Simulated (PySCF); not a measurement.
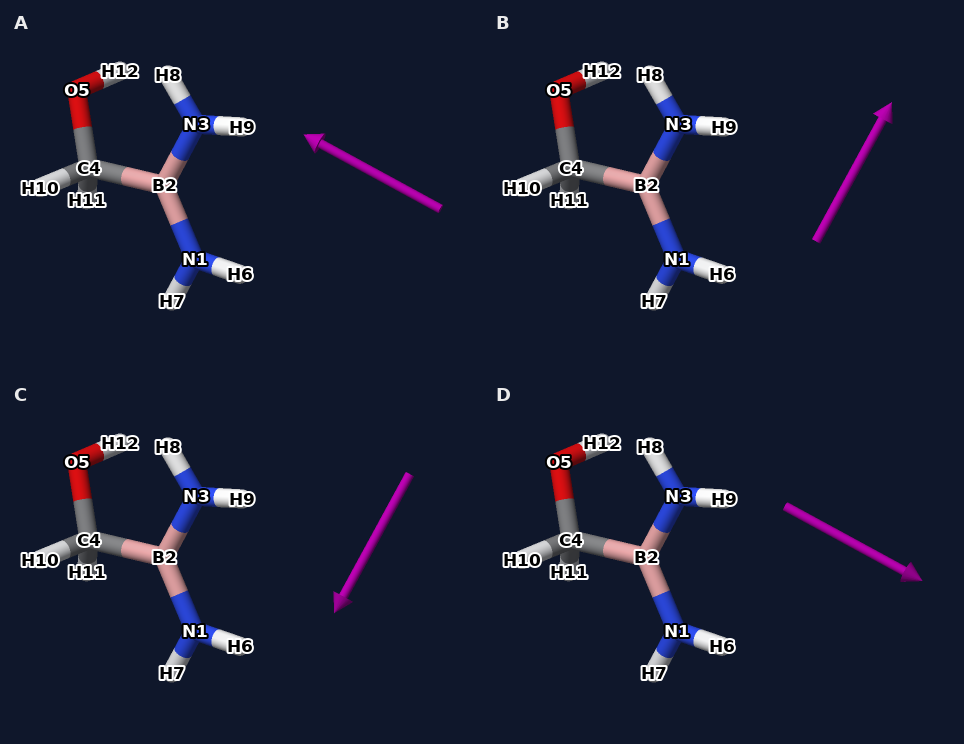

The same molecule four times, each with an arrow. The computed structure is the end point of a PBE0-D3(BJ)/def2-SVP optimisation. No frequency run is at hand to confirm it as a minimum. Method: mPW1PW91/pcSseg-2, gas phase (PySCF 2.14.0).

Which arrow points along the dipole moment, from the negative to the positive end?

Answer. D. The dipole moment is 2.50 D; it points from the side of O5 to the side of H6 (the outermost atoms at the two ends).

Run time: the mPW1PW91/pcSseg-2 NMR shielding run behind this (12 atoms in its input) needed 29 s of wall time on one thread (processor not recorded).
